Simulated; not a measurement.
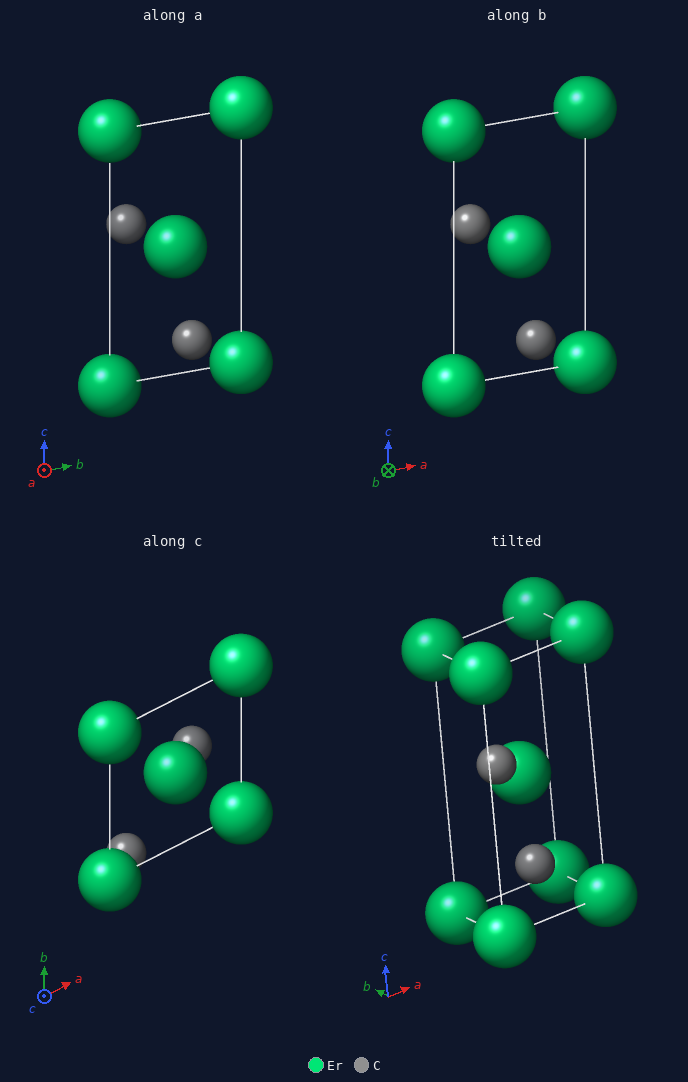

Structure drawing (spheres-only), viewed along the a axis, along the b axis, along the c axis and slightly off an axis. The wireframe shows the unit cell.

Lattice parameters: a = 3.7703 Å, b = 3.7703 Å, c = 6.5161 Å, α = 73.183°, β = 73.183°, γ = 60.000°.

**From the views, write a CIF in P1 with every atom of the cell, with free fractional coordinates to two decimals.**

```cif
data_structure
_symmetry_space_group_name_H-M 'P 1'
_symmetry_Int_Tables_number 1
_cell_length_a 3.7703
_cell_length_b 3.7703
_cell_length_c 6.5161
_cell_angle_alpha 73.183
_cell_angle_beta 73.183
_cell_angle_gamma 60.000
_cell_volume 75.61
loop_
_atom_site_label
_atom_site_type_symbol
_atom_site_fract_x
_atom_site_fract_y
_atom_site_fract_z
_atom_site_occupancy
Er1 Er 0.00 0.00 0.00 1
C1 C 0.63 0.63 0.12 1
Er2 Er 0.50 0.50 0.50 1
C2 C 0.13 0.13 0.62 1
```

It derives from a structure type filled with these elements by a generator (whether the compound takes this form wasn't checked). The cell was then strained or its atoms displaced on purpose. It was relaxed at fixed volume with DFT PBE, scalar-relativistic, plane waves, PAW.

Run time: the PBE fixed-volume relaxation behind this (4 atoms in its input) took 2.1 min (wall time) on 2 threads of Arm Neoverse V2, with a peak memory of 0.67 GiB. Command: `dft run input.yaml --threads 2 --pin off --max-ram 2662MiB --backend cpu --events-out ev --progress --plain --runs-dir out`. The host was shared with other jobs. The program was a development build.
